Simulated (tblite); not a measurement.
Geometry relaxation of C6H9Cl2NSi (part 1 of 4)

System: C6H9Cl2NSi.
Method: GFN2-xTB geometry optimisation, gas phase (tblite 0.8.0).

It belongs to a series of runs on one base structure; here: H on Si replaced by isopropenyl.

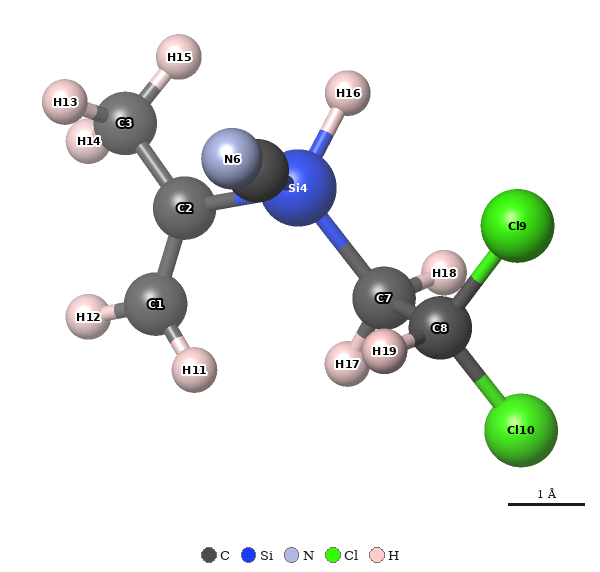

*The input geometry (ball-and-stick view, seen at a tilt; atoms are numbered from 1 in the order of the input).*

The input:
```
{"job": {"kind": "relax", "xc": "GFN2-xTB", "basis": "xTB"}, "charge": 0, "multiplicity": 1}
C     -0.226100    -1.109500     1.791300
C     -1.071600    -0.508900     0.930100
C     -2.521300    -0.608400     1.173300
Si    -0.356500     0.416200    -0.517800
C     -0.205900     2.149300    -0.088300
N     -0.116600     3.266100     0.172300
C      1.267400    -0.361200    -0.958300
C      2.308100     0.625100    -1.448500
Cl     1.746500     1.464200    -2.914500
Cl     3.735100    -0.352700    -1.872600
H      0.841500    -1.086200     1.689700
H     -0.640600    -1.658700     2.655100
H     -2.832900     0.275700     1.797900
H     -2.829400    -1.537400     1.690900
H     -3.043600    -0.561200     0.168300
H     -1.312800     0.314200    -1.635800
H      1.663500    -1.020200    -0.173500
H      1.046200    -1.048400    -1.831700
H      2.539300     1.351300    -0.635200
```

The first line tells a small driver script what to run in tblite; the rest is the geometry in Å.

Run on 1 CPU thread, shared host.

Launch command:
```bash
OMP_NUM_THREADS=1 python <driver script> task.json out
```

Output:
```
step      E/eV     max force
  0    -845.73649    2.602
  1    -845.86229    5.703
  2    -845.89501    3.461
  3    -846.02629    1.147
  4    -846.05674    0.432
  5    -846.08015    0.522
  6    -846.11096    0.225
  7    -846.11686    0.170
  8    -846.12411    0.170
  9    -846.12784    0.169
 10    -846.13136    0.155
 11    -846.13362    0.123
 12    -846.13551    0.117
 13    -846.13727    0.120
 14    -846.13930    0.116
 15    -846.14140    0.124
 16    -846.14326    0.113
 17    -846.14480    0.099
 18    -846.14632    0.098
 19    -846.14798    0.105
 20    -846.14983    0.104
 21    -846.15180    0.115
 22    -846.15383    0.147
 23    -846.15607    0.144
 24    -846.15868    0.119
 25    -846.16153    0.138
 26    -846.16436    0.136
 27    -846.16708    0.119
 28    -846.16964    0.116
 29    -846.17202    0.128
 30    -846.17426    0.135
 31    -846.17642    0.134
 32    -846.17857    0.127
 33    -846.18063    0.129
 34    -846.18237    0.096
 35    -846.18368    0.073
 36    -846.18461    0.073
 37    -846.18537    0.071
 38    -846.18609    0.066
 39    -846.18674    0.060
 40    -846.18741    0.071
 41    -846.18819    0.097
 42    -846.18914    0.106
 43    -846.19016    0.083
 44    -846.19104    0.064
 45    -846.19163    0.076
 46    -846.19221    0.079
 47    -846.19282    0.069
 48    -846.19344    0.066
 49    -846.19421    0.077
 50    -846.19518    0.096
 51    -846.19633    0.106
 52    -846.19760    0.090
 53    -846.19879    0.086
 54    -846.19996    0.071
 55    -846.20124    0.084
 56    -846.20263    0.083
 57    -846.20407    0.104
 58    -846.20537    0.119
 59    -846.20629    0.089
 60    -846.20593    0.161
 61    -846.20742    0.055
 62    -846.20784    0.049
 63    -846.20867    0.051
 64    -846.20914    0.061
 65    -846.20981    0.054
 66    -846.21042    0.048
 67    -846.21103    0.052
 68    -846.21148    0.045
 69    -846.21177    0.033
 70    -846.21192    0.048
 71    -846.21207    0.031
 72    -846.21224    0.027
 73    -846.21237    0.030
 74    -846.21249    0.026
 75    -846.21259    0.022
 76    -846.21270    0.025
 77    -846.21283    0.028
 78    -846.21298    0.039
 79    -846.21312    0.036
 80    -846.21322    0.023
 81    -846.21329    0.021
 82    -846.21334    0.024
 83    -846.21340    0.019
 84    -846.21347    0.015
 85    -846.21353    0.020
 86    -846.21359    0.023
 87    -846.21367    0.024
 88    -846.21376    0.026
 89    -846.21389    0.023
 90    -846.21401    0.025
 91    -846.21413    0.030
 92    -846.21423    0.026
 93    -846.21434    0.027
 94    -846.21446    0.033
 95    -846.21458    0.035
 96    -846.21469    0.029
 97    -846.21485    0.033
 98    -846.21509    0.037
 99    -846.21539    0.039
100    -846.21567    0.038
101    -846.21585    0.027
102    -846.21599    0.027
103    -846.21620    0.032
104    -846.21648    0.039
105    -846.21672    0.034
106    -846.21687    0.052
107    -846.21697    0.132
108    -846.21718    0.041
109    -846.21742    0.089
110    -846.21773    0.126
111    -846.21803    0.065
112    -846.21841    0.057
113    -846.21869    0.088
114    -846.21929    0.101
115    -846.21965    0.051
116    -846.21959    0.090
117    -846.22011    0.039
118    -846.22029    0.037
119    -846.22068    0.035
120    -846.22112    0.039
121    -846.22155    0.047
122    -846.22207    0.047
123    -846.22265    0.047
124    -846.22303    0.054
125    -846.22356    0.045
126    -846.22407    0.051
127    -846.22462    0.055
128    -846.22511    0.074
129    -846.22586    0.056
130    -846.22654    0.047
131    -846.22696    0.050
132    -846.22721    0.072
133    -846.22771    0.034
134    -846.22805    0.040
135    -846.22811    0.068
136    -846.22852    0.031
137    -846.22871    0.032
138    -846.22895    0.032
139    -846.22911    0.029
140    -846.22924    0.026
141    -846.22936    0.023
142    -846.22945    0.020
143    -846.22954    0.026
144    -846.22964    0.022
145    -846.22974    0.023
146    -846.22986    0.028
147    -846.23000    0.029
148    -846.23019    0.031
149    -846.23043    0.040
150    -846.23071    0.046
151    -846.23101    0.036
152    -846.23130    0.034
153    -846.23155    0.033
154    -846.23173    0.041
155    -846.23190    0.051
156    -846.23207    0.040
157    -846.23222    0.031
158    -846.23232    0.015
159    -846.23238    0.014
160    -846.23243    0.026
161    -846.23250    0.018
162    -846.23258    0.024
163    -846.23265    0.018
164    -846.23272    0.018
165    -846.23280    0.019
166    -846.23289    0.022
167    -846.23298    0.021
168    -846.23307    0.021
169    -846.23317    0.022
170    -846.23329    0.025
171    -846.23345    0.026
172    -846.23365    0.035
173    -846.23386    0.035
174    -846.23411    0.036
175    -846.23437    0.052
176    -846.23468    0.050
177    -846.23501    0.045
178    -846.23551    0.048
179    -846.23590    0.042
180    -846.23640    0.062
181    -846.23679    0.060
182    -846.23714    0.078
183    -846.23744    0.043
184    -846.23782    0.059
185    -846.23814    0.037
186    -846.23852    0.040
187    -846.23889    0.076
188    -846.23922    0.071
189    -846.23951    0.068
190    -846.23979    0.038
191    -846.24002    0.046
192    -846.24019    0.085
193    -846.24035    0.059
194    -846.24052    0.033
195    -846.24065    0.031
196    -846.24075    0.037
197    -846.24082    0.031
198    -846.24090    0.023
199    -846.24100    0.021
200    -846.24110    0.028
201    -846.24119    0.028
202    -846.24125    0.019
203    -846.24130    0.018
204    -846.24134    0.016
205    -846.24138    0.022
206    -846.24141    0.016
207    -846.24143    0.011
208    -846.24146    0.011
209    -846.24147    0.010
```

Trajectory as extended XYZ (Å, eV, eV/Å), 43 of the 210 frames kept, from step=0 to step=209:
```
19
Properties=species:S:1:pos:R:3:forces:R:3 step=0 energy=-845.73649
C    -0.2261   -1.1095    1.7913   -1.0970  -0.0410   0.1370
C    -1.0716   -0.5089    0.9301    1.3280  -1.0410   1.3690
C    -2.5213   -0.6084    1.1733   -1.4490   0.5980  -0.6040
Si   -0.3565    0.4162   -0.5178   -1.4270  -1.3760  -0.7270
C    -0.2059    2.1493   -0.0883    0.3170   2.5270   0.5330
N    -0.1166    3.2661    0.1723   -0.0430  -0.4790  -0.0660
C     1.2674   -0.3612   -0.9583    0.4410  -1.0650  -1.4240
C     2.3081    0.6251   -1.4485   -0.1740  -0.4300   0.7070
Cl    1.7465    1.4642   -2.9145    0.0070   0.0720   0.3390
Cl    3.7351   -0.3527   -1.8726    0.3840   0.3200   0.0310
H     0.8415   -1.0862    1.6897    0.0320   0.0050   0.1460
H    -0.6406   -1.6587    2.6551    0.4580   0.3110  -0.5540
H    -2.8329    0.2757    1.7979    0.0420  -0.8410  -0.6760
H    -2.8294   -1.5374    1.6909    0.2900   0.5880  -0.2610
H    -3.0436   -0.5612    0.1683    0.2630   0.0240   1.2790
H    -1.3128    0.3142   -1.6358    0.0910   0.1440  -0.0300
H     1.6635   -1.0202   -0.1735    0.0770   0.4330  -0.2590
H     1.0462   -1.0484   -1.8317    0.2790   0.4970   0.8450
H     2.5393    1.3513   -0.6352    0.1800  -0.2450  -0.7840
19
Properties=species:S:1:pos:R:3:forces:R:3 step=5 energy=-846.08015
C    -0.2353   -1.1223    1.8113    0.1590  -0.2320   0.3390
C    -1.0607   -0.5384    0.9618   -0.0590   0.0920  -0.2040
C    -2.5387   -0.5981    1.1628   -0.0370   0.0230  -0.0150
Si   -0.4016    0.3878   -0.5318   -0.1670   0.1390  -0.0230
C    -0.1979    2.1891   -0.0845   -0.0310  -0.4080  -0.1460
N    -0.1127    3.2954    0.1828    0.0730   0.4940   0.1520
C     1.2638   -0.3856   -0.9910   -0.0660  -0.0880  -0.1460
C     2.3038    0.5959   -1.4370    0.0020  -0.0850  -0.0740
Cl    1.7468    1.4691   -2.8880   -0.0280   0.0660   0.1330
Cl    3.7675   -0.3281   -1.8695    0.2690   0.1840   0.0300
H     0.8358   -1.0879    1.7035   -0.0460  -0.0240   0.1350
H    -0.6241   -1.6618    2.6577    0.1060  -0.1000   0.1510
H    -2.8437    0.2514    1.7710   -0.1270   0.0370  -0.0650
H    -2.8217   -1.5099    1.6799   -0.0530  -0.0290   0.0620
H    -3.0507   -0.5556    0.2062   -0.1220   0.0440   0.0500
H    -1.3255    0.3222   -1.6581   -0.0960   0.0820  -0.1360
H     1.6709   -0.9984   -0.1873    0.0310   0.0870  -0.0270
H     1.0616   -1.0557   -1.8245    0.0900  -0.1810  -0.0480
H     2.5527    1.3402   -0.6729    0.1020  -0.0990  -0.1680
19
Properties=species:S:1:pos:R:3:forces:R:3 step=10 energy=-846.13136
C    -0.2407   -1.1378    1.8356   -0.0690   0.0530  -0.0370
C    -1.0585   -0.5454    0.9680   -0.0270  -0.0430   0.0630
C    -2.5486   -0.5982    1.1656    0.0320   0.0140  -0.0090
Si   -0.4153    0.3952   -0.5494    0.0210  -0.1190   0.0970
C    -0.1995    2.2004   -0.0935    0.0190  -0.0020  -0.0100
N    -0.1004    3.3052    0.1937    0.0180  -0.0850  -0.0070
C     1.2604   -0.3998   -1.0204    0.0030  -0.0030  -0.0210
C     2.3080    0.5817   -1.4595    0.0350  -0.0080  -0.0070
Cl    1.7367    1.4907   -2.8742    0.0170   0.0190  -0.0270
Cl    3.8250   -0.2825   -1.8665   -0.0070   0.0820  -0.0630
H     0.8322   -1.0968    1.7412   -0.0340  -0.0030   0.0330
H    -0.6047   -1.6857    2.6935   -0.0380   0.0470  -0.0670
H    -2.8679    0.2608    1.7588    0.0150  -0.0560  -0.0320
H    -2.8346   -1.5088    1.6925   -0.0130   0.1130  -0.0220
H    -3.0758   -0.5517    0.2135    0.0390  -0.0500   0.0760
H    -1.3452    0.3478   -1.6825    0.0080   0.0580   0.0200
H     1.6681   -0.9799   -0.1927   -0.0100   0.0190  -0.0130
H     1.0790   -1.1022   -1.8351    0.0400  -0.0210   0.0090
H     2.5720    1.3161   -0.6964   -0.0510  -0.0150   0.0170
19
Properties=species:S:1:pos:R:3:forces:R:3 step=15 energy=-846.14140
C    -0.2500   -1.1345    1.8435    0.0060  -0.0290   0.0250
C    -1.0640   -0.5491    0.9721    0.0180  -0.0120   0.0090
C    -2.5491   -0.5951    1.1677   -0.0650  -0.0130   0.0100
Si   -0.4099    0.3754   -0.5419    0.0330   0.0200  -0.1180
C    -0.1930    2.1810   -0.0997    0.0560  -0.0110   0.0560
N    -0.0884    3.2829    0.1947    0.0170  -0.0060  -0.0070
C     1.2665   -0.4067   -1.0345    0.0250  -0.0320   0.0120
C     2.3107    0.5828   -1.4708   -0.0620   0.0260   0.0140
Cl    1.7394    1.5042   -2.8810   -0.0110   0.0030   0.0190
Cl    3.8409   -0.2428   -1.8905   -0.0130   0.0040  -0.0310
H     0.8222   -1.0984    1.7616    0.0320   0.0110  -0.0120
H    -0.6213   -1.6821    2.6935   -0.0740  -0.0090   0.0700
H    -2.8716    0.2639    1.7530    0.0080   0.0780  -0.0140
H    -2.8475   -1.4911    1.7038    0.0130  -0.0580   0.0650
H    -3.0759   -0.5667    0.2197   -0.0200   0.0100  -0.0670
H    -1.3423    0.3753   -1.6724   -0.0180  -0.0160  -0.0110
H     1.6680   -0.9723   -0.1951    0.0720  -0.0200   0.0020
H     1.0970   -1.1241   -1.8380    0.0090   0.0150  -0.0180
H     2.5585    1.3066   -0.6930   -0.0270   0.0390  -0.0040
19
Properties=species:S:1:pos:R:3:forces:R:3 step=20 energy=-846.14983
C    -0.2625   -1.1394    1.8576   -0.0220   0.0090   0.0020
C    -1.0681   -0.5579    0.9743   -0.0090   0.0060  -0.0690
C    -2.5583   -0.5948    1.1695    0.0660   0.0180  -0.0260
Si   -0.4010    0.3550   -0.5523   -0.0550   0.0210   0.0860
C    -0.1631    2.1557   -0.0863    0.0090  -0.0510  -0.0140
N    -0.0687    3.2618    0.1954    0.0400  -0.0080   0.0240
C     1.2798   -0.4216   -1.0421   -0.0150   0.0330   0.0020
C     2.3016    0.5915   -1.4767    0.0360   0.0090  -0.0150
Cl    1.7311    1.5184   -2.8804   -0.1030   0.0130   0.0060
Cl    3.8446   -0.2028   -1.9220   -0.0150   0.0020   0.0390
H     0.8129   -1.0999    1.7794   -0.0800  -0.0490   0.0390
H    -0.6574   -1.6736    2.7101    0.0600   0.0410  -0.0100
H    -2.8704    0.2852    1.7337    0.0010  -0.0210  -0.0490
H    -2.8536   -1.4810    1.7301   -0.0060   0.0670  -0.0270
H    -3.0794   -0.5801    0.2149   -0.0080  -0.0320   0.0460
H    -1.3482    0.3920   -1.6728    0.0410  -0.0480   0.0120
H     1.6970   -0.9743   -0.2001    0.0210  -0.0220  -0.0430
H     1.1194   -1.1388   -1.8475    0.0210   0.0000   0.0070
H     2.5344    1.3137   -0.6921    0.0160   0.0110  -0.0110
19
Properties=species:S:1:pos:R:3:forces:R:3 step=25 energy=-846.16153
C    -0.2935   -1.1418    1.8759    0.0380  -0.0040   0.0040
C    -1.0759   -0.5762    0.9630    0.0030  -0.0310   0.1150
C    -2.5611   -0.5874    1.1602   -0.0850   0.0050  -0.0140
Si   -0.3916    0.3260   -0.5515    0.1070  -0.0800  -0.0300
C    -0.1120    2.1105   -0.0652   -0.0500   0.0910  -0.0180
N    -0.0133    3.2183    0.2091    0.0640  -0.0320   0.0430
C     1.2986   -0.4318   -1.0521    0.0270  -0.0150  -0.0080
C     2.2897    0.6133   -1.4899   -0.0490   0.0030   0.0090
Cl    1.6639    1.5438   -2.8725   -0.0290  -0.0450   0.0440
Cl    3.8427   -0.1413   -1.9517   -0.0020   0.0360  -0.0090
H     0.7787   -1.1261    1.8208    0.1250  -0.0070  -0.0570
H    -0.6949   -1.6436    2.7417   -0.0660  -0.0040   0.0220
H    -2.8656    0.3200    1.6799   -0.0020   0.0430  -0.0120
H    -2.8632   -1.4396    1.7645   -0.0200   0.0110   0.0150
H    -3.0932   -0.6168    0.2151   -0.0160  -0.0250  -0.0730
H    -1.3377    0.3884   -1.6695    0.0310  -0.0470  -0.0110
H     1.7513   -0.9864   -0.2287   -0.0610   0.0410   0.0370
H     1.1596   -1.1531   -1.8581   -0.0480   0.0500  -0.0260
H     2.5076    1.3333   -0.6985    0.0320   0.0110  -0.0310
19
Properties=species:S:1:pos:R:3:forces:R:3 step=30 energy=-846.17426
C    -0.3101   -1.1487    1.9016   -0.0190  -0.0150   0.0020
C    -1.0825   -0.5974    0.9711    0.0180   0.0370  -0.0470
C    -2.5746   -0.5768    1.1456    0.0520  -0.0060   0.0360
Si   -0.3685    0.2850   -0.5432   -0.0880   0.1000  -0.0190
C    -0.0790    2.0742   -0.0553   -0.0140  -0.0390   0.0100
N     0.0710    3.1696    0.2440    0.0210  -0.0200   0.0190
C     1.3222   -0.4432   -1.0608   -0.0320   0.0140   0.0370
C     2.2716    0.6366   -1.4997    0.0230  -0.0140   0.0170
Cl    1.5750    1.5535   -2.8523    0.0150  -0.0150  -0.0390
Cl    3.8388   -0.0669   -1.9861    0.0320   0.0310  -0.0810
H     0.7673   -1.1601    1.8444   -0.0840  -0.0020   0.0000
H    -0.7432   -1.6102    2.7768    0.0700  -0.0340   0.0050
H    -2.8641    0.3659    1.6108   -0.0310   0.0010  -0.0690
H    -2.8857   -1.3867    1.8013   -0.0560   0.0100   0.0150
H    -3.1056   -0.6637    0.1992    0.1020   0.0160   0.0340
H    -1.3074    0.3578   -1.6674    0.0230  -0.0520  -0.0030
H     1.7895   -0.9907   -0.2435   -0.0060  -0.0250   0.0260
H     1.1845   -1.1496   -1.8801   -0.0030   0.0090   0.0260
H     2.4912    1.3606   -0.7138   -0.0220   0.0030   0.0310
19
Properties=species:S:1:pos:R:3:forces:R:3 step=35 energy=-846.18368
C    -0.3281   -1.1574    1.9186    0.0240  -0.0020   0.0000
C    -1.0858   -0.6047    0.9782   -0.0180   0.0070   0.0390
C    -2.5765   -0.5682    1.1433   -0.0230   0.0350  -0.0430
Si   -0.3659    0.2691   -0.5406    0.0060  -0.0580   0.0350
C    -0.0599    2.0473   -0.0416    0.0180   0.0170   0.0320
N     0.1440    3.1273    0.2803   -0.0120   0.0180   0.0170
C     1.3346   -0.4458   -1.0562    0.0120   0.0150  -0.0010
C     2.2620    0.6509   -1.5030   -0.0030   0.0190  -0.0220
Cl    1.5161    1.5507   -2.8450    0.0210   0.0000   0.0020
Cl    3.8399    0.0034   -2.0394   -0.0530   0.0040   0.0040
H     0.7456   -1.1866    1.8588    0.0490   0.0010   0.0030
H    -0.7600   -1.5994    2.8038    0.0130  -0.0420  -0.0250
H    -2.8728    0.4034    1.5358   -0.0100   0.0310   0.0140
H    -2.9184   -1.3378    1.8333    0.0360   0.0500  -0.0040
H    -3.0815   -0.6979    0.1910   -0.0160  -0.0440  -0.0560
H    -1.2843    0.3145   -1.6771   -0.0460  -0.0130  -0.0370
H     1.8096   -0.9974   -0.2452   -0.0010   0.0170  -0.0050
H     1.1983   -1.1418   -1.8843   -0.0020  -0.0380   0.0470
H     2.4733    1.3795   -0.7182    0.0040  -0.0180   0.0010
```

Time and hardware: the GFN2-xTB geometry optimisation behind this (19 atoms in its input) took 4.3 s of wall time on one thread of Arm Neoverse N1, with a peak memory of 0.18 GiB. The machine was shared with other jobs, which can slow a run.
